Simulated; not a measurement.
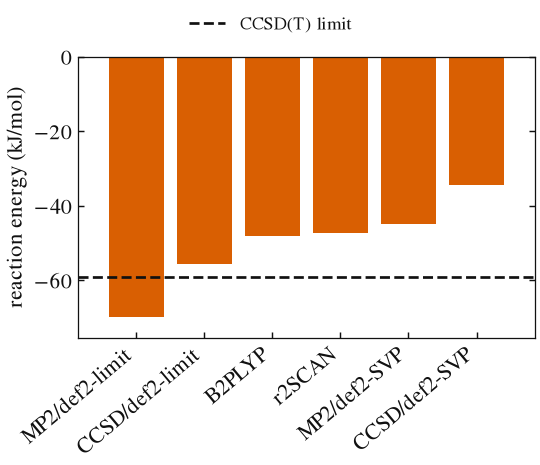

Electronic reaction energy of CH₃BClFO (OB(Cl)CF) + HCl (Cl) → CH₃BCl₂O (OB(Cl)CCl) + HF (F) (SMILES in brackets) at several levels (functionals in def2-TZVPP unless a basis is named), isolated molecules at PBE0-D4 triple-zeta geometries, minima by their frequencies, no zero-point or thermal terms. The line is frozen-core CCSD(T) at the basis limit (MP2 extrapolated from triple and quadruple zeta, plus CCSD(T) less MP2 in a smaller set). B2PLYP holds a correlation term that converges slowly with the basis, so part of the distance to the limit is basis error. No dispersion term is added to B2PLYP. The distance of MP2/def2-SVP and CCSD/def2-SVP to the limit includes basis error. The limit lies 6.4 kJ/mol from CCSD(T)/def2-TZVPP, so the line itself is uncertain by a part of that.

Q: Which level comes closest to the line (CCSD(T) limit), and which misses most?

A: Closest CCSD/def2-limit (−55.5 kJ/mol), against −59.1 kJ/mol; farthest CCSD/def2-SVP (−34.4 kJ/mol).

Q: Give the values.

A:
| level | kJ/mol | less CCSD(T) limit |
| --- | --- | --- |
| MP2/def2-limit | −70.0 | −10.9 |
| CCSD/def2-limit | −55.5 | 3.6 |
| B2PLYP | −48.1 | 11.0 |
| r2SCAN | −47.4 | 11.8 |
| MP2/def2-SVP | −45.0 | 14.1 |
| CCSD/def2-SVP | −34.4 | 24.7 |
| CCSD(T) limit | −59.1 | 0.0 |

Known limits of this run: one conformer of each flexible molecule.
